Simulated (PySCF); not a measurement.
## Electronic structure of C6H8F4 (SMILES FC/C=C/CCC(F)(F)F) in real space

```yaml
atoms:
  - { symbol: F, position_ang: [-3.5602, -0.5649, 0.3548] }
  - { symbol: C, position_ang: [-3.1743, 0.2708, -0.6613] }
  - { symbol: C, position_ang: [-1.6912, 0.2852, -0.8476] }
  - { symbol: C, position_ang: [-0.8372, -0.4378, -0.1442] }
  - { symbol: C, position_ang: [0.6440, -0.4204, -0.3481] }
  - { symbol: C, position_ang: [1.3592, 0.1036, 0.9026] }
  - { symbol: C, position_ang: [2.8581, 0.1281, 0.6931] }
  - { symbol: F, position_ang: [3.2205, 0.9190, -0.3291] }
  - { symbol: F, position_ang: [3.5133, 0.5821, 1.7738] }
  - { symbol: F, position_ang: [3.3605, -1.0876, 0.4282] }
  - { symbol: H, position_ang: [-3.6778, -0.0817, -1.5705] }
  - { symbol: H, position_ang: [-3.5474, 1.2711, -0.4076] }
  - { symbol: H, position_ang: [-1.3576, 0.9482, -1.6340] }
  - { symbol: H, position_ang: [-1.2005, -1.0912, 0.6367] }
  - { symbol: H, position_ang: [0.8965, 0.2098, -1.2026] }
  - { symbol: H, position_ang: [0.9925, -1.4363, -0.5521] }
  - { symbol: H, position_ang: [1.0391, 1.1215, 1.1315] }
  - { symbol: H, position_ang: [1.1539, -0.5330, 1.7648] }
```

Geometry: GFN2-xTB.

These are results of PySCF 2.14.0, PBE0/pcSseg-1, SCF density, gas phase, non-relativistic, not measurements.

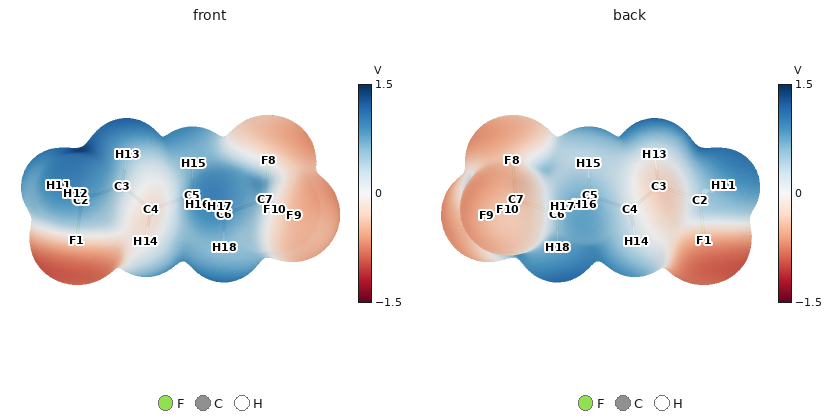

Figure 1. The electrostatic potential painted on the density surface at 0.002 e/bohr³, seen from the front and from behind; red is negative and blue positive.

Q: Where is the surface potential most negative and most positive?

A: The most negative region (about −0.9 V) lies over F1, the most positive (about +1.3 V) over C2 and C3.

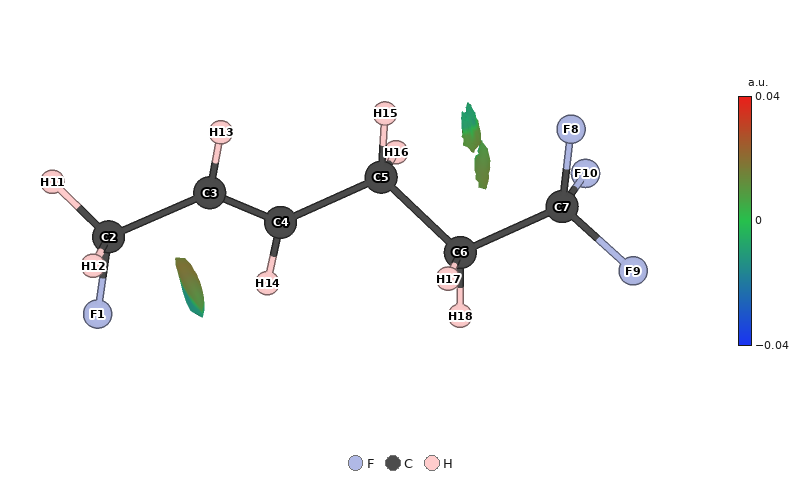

Figure 2. Non-covalent interaction (NCI) plot: the surface where the reduced density gradient is 0.6, for densities under 0.05 a.u., coloured by sign(λ₂)ρ; seen at a tilt.

Q: What holds or crowds the atoms apart from the covalent bonds?

A: Between F1 and C2 on one side and C4 and H14 on the other: a weak contact, attractive (blue-green) on one side and crowded (olive to red) on the other; near H15, F8 and C5: mostly steric crowding (olive to red); near H16, F10 and C5: mostly steric crowding (olive to red).

The PBE0/pcSseg-1 NMR shielding run behind this (18 atoms in its input) took 70 s of wall time on one thread of Arm Neoverse N1, with a peak memory of 0.89 GiB. The host was shared with other jobs.
